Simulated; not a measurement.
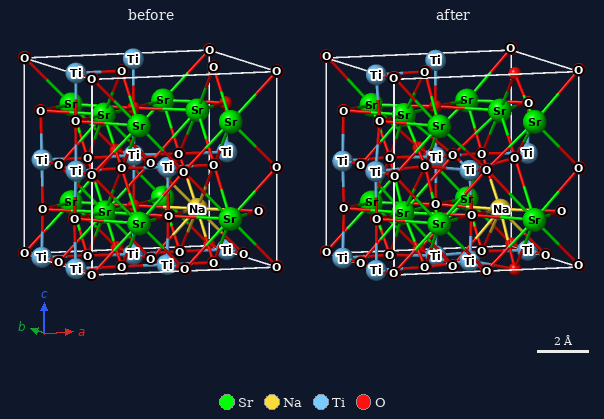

The structure of a defect cell of composition Sr7NaTi8O23 (cell charge +1) before (left) and after (right) a relaxation, at one scale.

Style: ball-and-stick. Shown: the cell of the calculation (origin shifted), slightly off an axis.

The calculation used DFT, PBEsol, PAW, plane waves.

Input
```yaml
crystal:
  lattice:
    - [7.782821, 0.000000, 0.000000]
    - [0.000000, 7.782821, 0.000000]
    - [0.000000, 0.000000, 7.782821]
  atoms:
    - { symbol: Sr, position: [0.000994, 0.997620, 0.997394] }
    - { symbol: Sr, position: [0.001541, 0.996581, 0.497515] }
    - { symbol: Sr, position: [0.995475, 0.501335, 0.999769] }
    - { symbol: Sr, position: [0.000332, 0.499416, 0.499991] }
    - { symbol: Sr, position: [0.498289, 0.999831, 0.997620] }
    - { symbol: Sr, position: [0.496381, 0.999924, 0.500641] }
    - { symbol: Sr, position: [0.501320, 0.499044, 0.001801] }
    - { symbol: Na, position: [0.499839, 0.498319, 0.498733] }
    - { symbol: Ti, position: [0.245015, 0.247751, 0.250396] }
    - { symbol: Ti, position: [0.250527, 0.254436, 0.747236] }
    - { symbol: Ti, position: [0.249067, 0.756736, 0.246593] }
    - { symbol: Ti, position: [0.248687, 0.746831, 0.754885] }
    - { symbol: Ti, position: [0.753910, 0.252082, 0.248605] }
    - { symbol: Ti, position: [0.753705, 0.250124, 0.748182] }
    - { symbol: Ti, position: [0.751124, 0.750308, 0.252073] }
    - { symbol: Ti, position: [0.752167, 0.749347, 0.751182] }
    - { symbol: O, position: [0.252227, 0.246973, 0.498182] }
    - { symbol: O, position: [0.248001, 0.749980, 0.995440] }
    - { symbol: O, position: [0.248049, 0.747197, 0.496370] }
    - { symbol: O, position: [0.753181, 0.252984, 0.001857] }
    - { symbol: O, position: [0.746751, 0.255071, 0.503444] }
    - { symbol: O, position: [0.746785, 0.751030, 0.002113] }
    - { symbol: O, position: [0.756719, 0.747586, 0.497131] }
    - { symbol: O, position: [0.000229, 0.247299, 0.249068] }
    - { symbol: O, position: [0.001282, 0.249924, 0.751333] }
    - { symbol: O, position: [0.999018, 0.750288, 0.250561] }
    - { symbol: O, position: [0.000244, 0.750950, 0.748459] }
    - { symbol: O, position: [0.496817, 0.247180, 0.249708] }
    - { symbol: O, position: [0.500855, 0.248813, 0.748873] }
    - { symbol: O, position: [0.497568, 0.746357, 0.252204] }
    - { symbol: O, position: [0.496756, 0.753371, 0.751155] }
    - { symbol: O, position: [0.251657, 0.003440, 0.252765] }
    - { symbol: O, position: [0.244894, 0.999964, 0.751771] }
    - { symbol: O, position: [0.251828, 0.499202, 0.251315] }
    - { symbol: O, position: [0.247793, 0.498983, 0.744627] }
    - { symbol: O, position: [0.751166, 0.002456, 0.245836] }
    - { symbol: O, position: [0.748546, 0.004228, 0.753499] }
    - { symbol: O, position: [0.751415, 0.499981, 0.255939] }
    - { symbol: O, position: [0.754868, 0.501096, 0.750099] }
  symmetry: { detect: false }
kpoints:
  mp_grid: { grid: [1, 1, 1], shift: [0.25, 0.25, 0.25] }
hamiltonian:
  xc: pbesol
total_charge: 1
scf:
  occupations: { method: fermi_dirac, width: 0.01 }
relax:
  f_tol: 0.03
  max_steps: 80
  escape_saddle: false
  adjacent_minimum: "off"
output:
  forces: true
  eigenvalues: true
  populations: true
  charged_corrections: { epsilon: 300 }
  write_density: true
  write_potential: true
  elf: true
  volumetric_format: npy
```

Run as
```bash
dft run in.yaml --threads 2 --pin off --max-ram 20900MiB --runs-dir r --events-out ev --progress --plain --backend cuda --devices 0, --max-vram 18GiB
```

What changed between the two?

Answer. The atom that moves furthest is O35 (0.31 Å roughly along +c). By element the largest moves are O 0.31 Å, Ti 0.15 Å, Sr 0.15 Å, Na 0.14 Å. The cell doesn't change. Among the contacts that change: Sr4–O35 2.708 → 3.057 Å, Sr6–O29 2.736 → 3.061 Å, Na8–O35 2.741 → 3.040 Å, Na8–O29 2.750 → 3.043 Å. Bond angles that change, for instance: Ti10–O29–Ti14 178.3° → 159.1°, Ti10–O35–Ti12 176.9° → 159.5°, O24–Ti9–O28 179.5° → 162.3°. Over 13 accepted moves (16 points after the start) the energy falls by 2.604 eV per cell of the calculation. The largest force component goes from 4.8 to 0.0046 eV/Å. The line search rejected the trial steps at points 10, 11, 14 of the run, counted from 0.

Limits of the set-up: the periodic images lie only 7.8 Å apart, so the values are limited by the cell's size; the cell is charged, on a uniform background, and energies carry no finite-size correction.

Cost: the PBEsol relaxation behind this (39 atoms in its input) took 85 s of wall time on one NVIDIA H100 GPU, with 2 threads of AMD EPYC 7R13. The host was shared with other jobs. The program was a development build.
